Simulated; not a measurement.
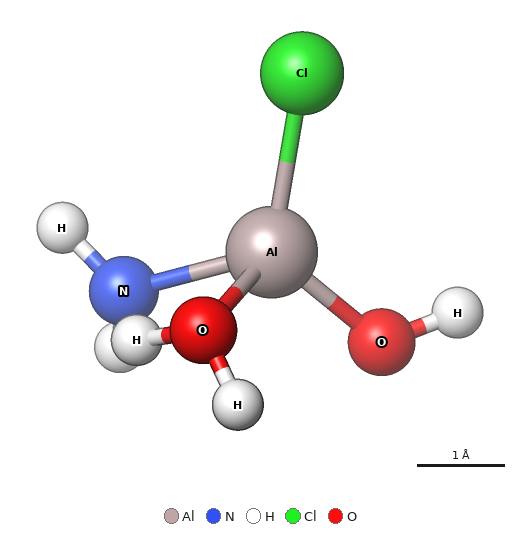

Fig. 1: The structure as given in the input (ball-and-stick view, seen at a tilt). Sticks mark near contacts. Bond lengths as drawn: Al–Cl 2.13 Å, Al–N 1.89 Å, Al–O 1.73 to 1.93 Å, H–N 1.03 Å and H–O 0.97 to 1.11 Å.

## Run report: AlNH5ClO2, molecular dynamics (part 1 of 3)

AlNH5ClO2, computed with RKS PBE-D4/def2-SVP.

It belongs to a series of runs on one base structure; here: dynamics from the highest image of the converged band.

**Input**
```yaml
crystal:
  periodic: [false, false, false]
  atoms:
    - { symbol: Al, position_ang: [-0.005748, -0.338662, 0.211349] }
    - { symbol: "N", position_ang: [0.084127, -0.185986, 2.095124] }
    - { symbol: H, position_ang: [-0.780008, 0.034945, 2.603292] }
    - { symbol: H, position_ang: [0.850212, 0.33447, 2.537815] }
    - { symbol: Cl, position_ang: [1.527646, 0.639673, -0.896519] }
    - { symbol: O, position_ang: [-1.615473, -0.466954, -0.401021] }
    - { symbol: H, position_ang: [-1.894091, -0.011586, -1.209225] }
    - { symbol: O, position_ang: [0.506442, -2.136885, 0.70219] }
    - { symbol: H, position_ang: [-0.164369, -2.828798, 0.546783] }
    - { symbol: H, position_ang: [0.353063, -1.630117, 1.683011] }
basis:
  gaussian: { orbitals: def2-SVP }
hamiltonian:
  xc: pbe
  dispersion: d4
md:
  timestep: 0.5
  n_steps: 200
  ensemble: nve
  temperature: 300.0
  initial_velocities: maxwell_boltzmann
  seed: 11552
```

Machine: 2 threads of Arm Neoverse V1, 24 GiB of memory available, shared host.

Run as:
```bash
dft run input.yaml --threads 2 --pin off --max-ram 3072MiB --backend cpu --events-out ev --progress --plain --runs-dir out
```

**Log**
```
Engine: dft, aarch64-unknown-linux-gnu
Functional definition: PBE
  parameter kappa = 0.804
  parameter beta = 0.06672455060314922
  exchange = pbe_x(kappa = kappa, mu = beta*pi^2/3)
  correlation = pbe_c(beta = beta)
1136 factors; their error is unknown
mean field evaluation 1: about -24749.2178 eV, gradient 9.3e1 eV
mean field evaluation 2: about -24694.5009 eV, gradient 1.8e2 eV
mean field evaluation 4: about -24764.6230 eV, gradient 1.5e1 eV
mean field evaluation 8: about -24765.0212 eV, gradient 2.9e-1 eV
mean field evaluation 16: about -24764.9673 eV, gradient 1.5e-4 eV
mean field -24764.96733199 eV, -910.0957631528 hartree, gradient 4.1e-5 eV, S^2 0.000000; 0 other end points of the search recorded, 0 dependent functions left out
the calculation of the forces begins
reference -24764.96737104 eV, -910.0957645881 hartree; 29, 29 occupied and 74, 74 virtual orbitals, 1136 factors
md step     0: t =     0.00 fs  T =   300.0 K  F+E_penalty+E_count = -24765.17314664 eV  E_kin = 0.310224 eV  conserved = -24764.86292264 eV  (26 SCF iters)
these checks for a lower state are left out or cut short: starts, cluster_reference, orbital_swaps, neighbouring_geometries, increment
1136 factors; their error is unknown
mean field -24764.96037273 eV, -910.0955074047 hartree, gradient 6.9e-6 eV, S^2 0.000000; 0 other end points of the search recorded, 0 dependent functions left out
the calculation of the forces begins
reference -24764.96041169 eV, -910.0955088364 hartree; 29, 29 occupied and 74, 74 virtual orbitals, 1136 factors
md step     1: t =     0.50 fs  T =   293.5 K  F+E_penalty+E_count = -24765.16631391 eV  E_kin = 0.303547 eV  conserved = -24764.86276710 eV  (30 SCF iters)
[... from here on the SCF iterations and repeated set-up lines of each step are left out, up to the last step ...]
md step     2: t =     1.00 fs  T =   276.7 K  F+E_penalty+E_count = -24765.14839828 eV  E_kin = 0.286120 eV  conserved = -24764.86227847 eV  (31 SCF iters)
md step     3: t =     1.50 fs  T =   256.6 K  F+E_penalty+E_count = -24765.12701931 eV  E_kin = 0.265331 eV  conserved = -24764.86168879 eV  (31 SCF iters)
md step     4: t =     2.00 fs  T =   241.6 K  F+E_penalty+E_count = -24765.11118944 eV  E_kin = 0.249843 eV  conserved = -24764.86134658 eV  (30 SCF iters)
md step     5: t =     2.50 fs  T =   236.6 K  F+E_penalty+E_count = -24765.10609312 eV  E_kin = 0.244631 eV  conserved = -24764.86146188 eV  (30 SCF iters)
md step     6: t =     3.00 fs  T =   239.9 K  F+E_penalty+E_count = -24765.10998674 eV  E_kin = 0.248055 eV  conserved = -24764.86193134 eV  (31 SCF iters)
md step     7: t =     3.50 fs  T =   244.9 K  F+E_penalty+E_count = -24765.11570743 eV  E_kin = 0.253273 eV  conserved = -24764.86243400 eV  (31 SCF iters)
md step     8: t =     4.00 fs  T =   244.4 K  F+E_penalty+E_count = -24765.11544184 eV  E_kin = 0.252756 eV  conserved = -24764.86268538 eV  (31 SCF iters)
md step     9: t =     4.50 fs  T =   234.5 K  F+E_penalty+E_count = -24765.10508969 eV  E_kin = 0.242492 eV  conserved = -24764.86259803 eV  (31 SCF iters)
md step    10: t =     5.00 fs  T =   216.1 K  F+E_penalty+E_count = -24765.08575606 eV  E_kin = 0.223492 eV  conserved = -24764.86226434 eV  (31 SCF iters)
md step    11: t =     5.50 fs  T =   194.0 K  F+E_penalty+E_count = -24765.06246441 eV  E_kin = 0.200611 eV  conserved = -24764.86185379 eV  (31 SCF iters)
md step    12: t =     6.00 fs  T =   174.1 K  F+E_penalty+E_count = -24765.04156355 eV  E_kin = 0.180039 eV  conserved = -24764.86152490 eV  (31 SCF iters)
md step    13: t =     6.50 fs  T =   161.3 K  F+E_penalty+E_count = -24765.02820154 eV  E_kin = 0.166817 eV  conserved = -24764.86138443 eV  (31 SCF iters)
md step    14: t =     7.00 fs  T =   157.7 K  F+E_penalty+E_count = -24765.02458863 eV  E_kin = 0.163114 eV  conserved = -24764.86147464 eV  (30 SCF iters)
md step    15: t =     7.50 fs  T =   162.0 K  F+E_penalty+E_count = -24765.02930431 eV  E_kin = 0.167534 eV  conserved = -24764.86177007 eV  (31 SCF iters)
md step    16: t =     8.00 fs  T =   169.8 K  F+E_penalty+E_count = -24765.03773342 eV  E_kin = 0.175560 eV  conserved = -24764.86217381 eV  (31 SCF iters)
md step    17: t =     8.50 fs  T =   175.2 K  F+E_penalty+E_count = -24765.04366464 eV  E_kin = 0.181140 eV  conserved = -24764.86252443 eV  (28 SCF iters)
md step    18: t =     9.00 fs  T =   173.3 K  F+E_penalty+E_count = -24765.04185509 eV  E_kin = 0.179212 eV  conserved = -24764.86264333 eV  (31 SCF iters)
md step    19: t =     9.50 fs  T =   162.8 K  F+E_penalty+E_count = -24765.03075267 eV  E_kin = 0.168319 eV  conserved = -24764.86243376 eV  (31 SCF iters)
md step    20: t =    10.00 fs  T =   146.9 K  F+E_penalty+E_count = -24765.01384348 eV  E_kin = 0.151859 eV  conserved = -24764.86198462 eV  (31 SCF iters)
md step    21: t =    10.50 fs  T =   132.1 K  F+E_penalty+E_count = -24764.99816585 eV  E_kin = 0.136605 eV  conserved = -24764.86156113 eV  (31 SCF iters)
md step    22: t =    11.00 fs  T =   124.6 K  F+E_penalty+E_count = -24764.99026969 eV  E_kin = 0.128843 eV  conserved = -24764.86142620 eV  (31 SCF iters)
md step    23: t =    11.50 fs  T =   126.3 K  F+E_penalty+E_count = -24764.99228010 eV  E_kin = 0.130643 eV  conserved = -24764.86163710 eV  (31 SCF iters)
md step    24: t =    12.00 fs  T =   134.4 K  F+E_penalty+E_count = -24765.00100061 eV  E_kin = 0.138975 eV  conserved = -24764.86202521 eV  (31 SCF iters)
md step    25: t =    12.50 fs  T =   143.2 K  F+E_penalty+E_count = -24765.01039209 eV  E_kin = 0.148038 eV  conserved = -24764.86235374 eV  (30 SCF iters)
md step    26: t =    13.00 fs  T =   147.7 K  F+E_penalty+E_count = -24765.01518468 eV  E_kin = 0.152713 eV  conserved = -24764.86247213 eV  (31 SCF iters)
md step    27: t =    13.50 fs  T =   146.0 K  F+E_penalty+E_count = -24765.01329063 eV  E_kin = 0.150929 eV  conserved = -24764.86236156 eV  (31 SCF iters)
md step    28: t =    14.00 fs  T =   139.4 K  F+E_penalty+E_count = -24765.00620836 eV  E_kin = 0.144108 eV  conserved = -24764.86210082 eV  (31 SCF iters)
md step    29: t =    14.50 fs  T =   131.6 K  F+E_penalty+E_count = -24764.99785609 eV  E_kin = 0.136045 eV  conserved = -24764.86181089 eV  (30 SCF iters)
md step    30: t =    15.00 fs  T =   126.8 K  F+E_penalty+E_count = -24764.99268418 eV  E_kin = 0.131077 eV  conserved = -24764.86160733 eV  (31 SCF iters)
md step    31: t =    15.50 fs  T =   127.9 K  F+E_penalty+E_count = -24764.99383602 eV  E_kin = 0.132267 eV  conserved = -24764.86156893 eV  (31 SCF iters)
md step    32: t =    16.00 fs  T =   135.6 K  F+E_penalty+E_count = -24765.00190211 eV  E_kin = 0.140187 eV  conserved = -24764.86171515 eV  (31 SCF iters)
md step    33: t =    16.50 fs  T =   147.6 K  F+E_penalty+E_count = -24765.01462885 eV  E_kin = 0.152634 eV  conserved = -24764.86199466 eV  (31 SCF iters)
md step    34: t =    17.00 fs  T =   160.0 K  F+E_penalty+E_count = -24765.02776967 eV  E_kin = 0.165483 eV  conserved = -24764.86228715 eV  (31 SCF iters)
md step    35: t =    17.50 fs  T =   168.8 K  F+E_penalty+E_count = -24765.03698878 eV  E_kin = 0.174547 eV  conserved = -24764.86244148 eV  (30 SCF iters)
md step    36: t =    18.00 fs  T =   171.9 K  F+E_penalty+E_count = -24765.04015896 eV  E_kin = 0.177797 eV  conserved = -24764.86236230 eV  (28 SCF iters)
md step    37: t =    18.50 fs  T =   170.8 K  F+E_penalty+E_count = -24765.03871520 eV  E_kin = 0.176612 eV  conserved = -24764.86210351 eV  (30 SCF iters)
md step    38: t =    19.00 fs  T =   169.1 K  F+E_penalty+E_count = -24765.03674068 eV  E_kin = 0.174877 eV  conserved = -24764.86186347 eV  (30 SCF iters)
md step    39: t =    19.50 fs  T =   170.3 K  F+E_penalty+E_count = -24765.03798191 eV  E_kin = 0.176155 eV  conserved = -24764.86182693 eV  (29 SCF iters)
md step    40: t =    20.00 fs  T =   175.2 K  F+E_penalty+E_count = -24765.04311553 eV  E_kin = 0.181119 eV  conserved = -24764.86199605 eV  (29 SCF iters)
md step    41: t =    20.50 fs  T =   181.3 K  F+E_penalty+E_count = -24765.04965516 eV  E_kin = 0.187443 eV  conserved = -24764.86221248 eV  (28 SCF iters)
md step    42: t =    21.00 fs  T =   185.6 K  F+E_penalty+E_count = -24765.05422614 eV  E_kin = 0.191896 eV  conserved = -24764.86232974 eV  (28 SCF iters)
md step    43: t =    21.50 fs  T =   186.1 K  F+E_penalty+E_count = -24765.05479712 eV  E_kin = 0.192479 eV  conserved = -24764.86231792 eV  (27 SCF iters)
md step    44: t =    22.00 fs  T =   182.8 K  F+E_penalty+E_count = -24765.05128535 eV  E_kin = 0.189061 eV  conserved = -24764.86222477 eV  (28 SCF iters)
md step    45: t =    22.50 fs  T =   176.8 K  F+E_penalty+E_count = -24765.04495030 eV  E_kin = 0.182849 eV  conserved = -24764.86210159 eV  (27 SCF iters)
md step    46: t =    23.00 fs  T =   169.8 K  F+E_penalty+E_count = -24765.03760557 eV  E_kin = 0.175623 eV  conserved = -24764.86198287 eV  (27 SCF iters)
md step    47: t =    23.50 fs  T =   163.5 K  F+E_penalty+E_count = -24765.03102114 eV  E_kin = 0.169120 eV  conserved = -24764.86190108 eV  (28 SCF iters)
md step    48: t =    24.00 fs  T =   159.1 K  F+E_penalty+E_count = -24765.02637340 eV  E_kin = 0.164481 eV  conserved = -24764.86189200 eV  (28 SCF iters)
md step    49: t =    24.50 fs  T =   156.4 K  F+E_penalty+E_count = -24765.02370505 eV  E_kin = 0.161731 eV  conserved = -24764.86197429 eV  (28 SCF iters)
md step    50: t =    25.00 fs  T =   154.3 K  F+E_penalty+E_count = -24765.02168490 eV  E_kin = 0.159562 eV  conserved = -24764.86212314 eV  (28 SCF iters)
md step    51: t =    25.50 fs  T =   150.7 K  F+E_penalty+E_count = -24765.01805681 eV  E_kin = 0.155799 eV  conserved = -24764.86225746 eV  (29 SCF iters)
md step    52: t =    26.00 fs  T =   143.8 K  F+E_penalty+E_count = -24765.01092110 eV  E_kin = 0.148655 eV  conserved = -24764.86226652 eV  (29 SCF iters)
md step    53: t =    26.50 fs  T =   133.7 K  F+E_penalty+E_count = -24765.00038523 eV  E_kin = 0.138299 eV  conserved = -24764.86208641 eV  (29 SCF iters)
md step    54: t =    27.00 fs  T =   123.4 K  F+E_penalty+E_count = -24764.98941063 eV  E_kin = 0.127622 eV  conserved = -24764.86178872 eV  (29 SCF iters)
md step    55: t =    27.50 fs  T =   117.0 K  F+E_penalty+E_count = -24764.98261236 eV  E_kin = 0.121033 eV  conserved = -24764.86157928 eV  (29 SCF iters)
md step    56: t =    28.00 fs  T =   117.5 K  F+E_penalty+E_count = -24764.98316480 eV  E_kin = 0.121522 eV  conserved = -24764.86164241 eV  (28 SCF iters)
md step    57: t =    28.50 fs  T =   124.0 K  F+E_penalty+E_count = -24764.99012987 eV  E_kin = 0.128177 eV  conserved = -24764.86195320 eV  (29 SCF iters)
md step    58: t =    29.00 fs  T =   132.1 K  F+E_penalty+E_count = -24764.99884830 eV  E_kin = 0.136567 eV  conserved = -24764.86228122 eV  (29 SCF iters)
md step    59: t =    29.50 fs  T =   137.2 K  F+E_penalty+E_count = -24765.00431130 eV  E_kin = 0.141913 eV  conserved = -24764.86239837 eV  (28 SCF iters)
md step    60: t =    30.00 fs  T =   137.6 K  F+E_penalty+E_count = -24765.00456475 eV  E_kin = 0.142306 eV  conserved = -24764.86225913 eV  (28 SCF iters)
md step    61: t =    30.50 fs  T =   134.9 K  F+E_penalty+E_count = -24765.00150062 eV  E_kin = 0.139508 eV  conserved = -24764.86199294 eV  (29 SCF iters)
md step    62: t =    31.00 fs  T =   132.7 K  F+E_penalty+E_count = -24764.99903224 eV  E_kin = 0.137263 eV  conserved = -24764.86176933 eV  (28 SCF iters)
md step    63: t =    31.50 fs  T =   134.3 K  F+E_penalty+E_count = -24765.00055607 eV  E_kin = 0.138872 eV  conserved = -24764.86168394 eV  (30 SCF iters)
md step    64: t =    32.00 fs  T =   140.9 K  F+E_penalty+E_count = -24765.00741538 eV  E_kin = 0.145676 eV  conserved = -24764.86173931 eV  (30 SCF iters)
md step    65: t =    32.50 fs  T =   151.7 K  F+E_penalty+E_count = -24765.01875176 eV  E_kin = 0.156861 eV  conserved = -24764.86189055 eV  (29 SCF iters)
md step    66: t =    33.00 fs  T =   164.4 K  F+E_penalty+E_count = -24765.03214163 eV  E_kin = 0.170051 eV  conserved = -24764.86209034 eV  (30 SCF iters)
md step    67: t =    33.50 fs  T =   176.1 K  F+E_penalty+E_count = -24765.04437161 eV  E_kin = 0.182077 eV  conserved = -24764.86229429 eV  (30 SCF iters)
md step    68: t =    34.00 fs  T =   183.5 K  F+E_penalty+E_count = -24765.05222576 eV  E_kin = 0.189783 eV  conserved = -24764.86244250 eV  (29 SCF iters)
md step    69: t =    34.50 fs  T =   184.7 K  F+E_penalty+E_count = -24765.05349960 eV  E_kin = 0.191045 eV  conserved = -24764.86245442 eV  (29 SCF iters)
md step    70: t =    35.00 fs  T =   179.8 K  F+E_penalty+E_count = -24765.04823382 eV  E_kin = 0.185961 eV  conserved = -24764.86227261 eV  (29 SCF iters)
md step    71: t =    35.50 fs  T =   171.7 K  F+E_penalty+E_count = -24765.03947658 eV  E_kin = 0.177535 eV  conserved = -24764.86194197 eV  (27 SCF iters)
md step    72: t =    36.00 fs  T =   165.2 K  F+E_penalty+E_count = -24765.03243969 eV  E_kin = 0.170793 eV  conserved = -24764.86164625 eV  (28 SCF iters)
md step    73: t =    36.50 fs  T =   164.4 K  F+E_penalty+E_count = -24765.03164971 eV  E_kin = 0.170041 eV  conserved = -24764.86160874 eV  (30 SCF iters)
md step    74: t =    37.00 fs  T =   169.9 K  F+E_penalty+E_count = -24765.03764216 eV  E_kin = 0.175741 eV  conserved = -24764.86190092 eV  (30 SCF iters)
md step    75: t =    37.50 fs  T =   177.5 K  F+E_penalty+E_count = -24765.04595400 eV  E_kin = 0.183599 eV  conserved = -24764.86235493 eV  (30 SCF iters)
md step    76: t =    38.00 fs  T =   180.8 K  F+E_penalty+E_count = -24765.04963362 eV  E_kin = 0.186944 eV  conserved = -24764.86268961 eV  (27 SCF iters)
md step    77: t =    38.50 fs  T =   174.8 K  F+E_penalty+E_count = -24765.04345691 eV  E_kin = 0.180739 eV  conserved = -24764.86271792 eV  (30 SCF iters)
md step    78: t =    39.00 fs  T =   159.0 K  F+E_penalty+E_count = -24765.02682545 eV  E_kin = 0.164381 eV  conserved = -24764.86244475 eV  (30 SCF iters)
md step    79: t =    39.50 fs  T =   137.1 K  F+E_penalty+E_count = -24765.00379318 eV  E_kin = 0.141768 eV  conserved = -24764.86202491 eV  (30 SCF iters)
md step    80: t =    40.00 fs  T =   115.2 K  F+E_penalty+E_count = -24764.98076071 eV  E_kin = 0.119105 eV  conserved = -24764.86165526 eV  (29 SCF iters)
md step    81: t =    40.50 fs  T =    98.6 K  F+E_penalty+E_count = -24764.96344304 eV  E_kin = 0.101965 eV  conserved = -24764.86147794 eV  (29 SCF iters)
md step    82: t =    41.00 fs  T =    90.0 K  F+E_penalty+E_count = -24764.95462901 eV  E_kin = 0.093097 eV  conserved = -24764.86153153 eV  (29 SCF iters)
md step    83: t =    41.50 fs  T =    88.7 K  F+E_penalty+E_count = -24764.95351057 eV  E_kin = 0.091747 eV  conserved = -24764.86176320 eV  (30 SCF iters)
md step    84: t =    42.00 fs  T =    91.3 K  F+E_penalty+E_count = -24764.95645759 eV  E_kin = 0.094385 eV  conserved = -24764.86207279 eV  (30 SCF iters)
md step    85: t =    42.50 fs  T =    93.1 K  F+E_penalty+E_count = -24764.95860198 eV  E_kin = 0.096254 eV  conserved = -24764.86234828 eV  (30 SCF iters)
md step    86: t =    43.00 fs  T =    90.1 K  F+E_penalty+E_count = -24764.95566180 eV  E_kin = 0.093181 eV  conserved = -24764.86248124 eV  (30 SCF iters)
md step    87: t =    43.50 fs  T =    80.6 K  F+E_penalty+E_count = -24764.94569365 eV  E_kin = 0.083307 eV  conserved = -24764.86238640 eV  (30 SCF iters)
md step    88: t =    44.00 fs  T =    66.1 K  F+E_penalty+E_count = -24764.93037719 eV  E_kin = 0.068322 eV  conserved = -24764.86205566 eV  (31 SCF iters)
```

Cost: the PBE-D4/def2-SVP dynamics run behind this (10 atoms in its input) took 6.6 min of wall time on 2 threads of Arm Neoverse V1. The machine was shared, so the time is rough. The program was a development build.
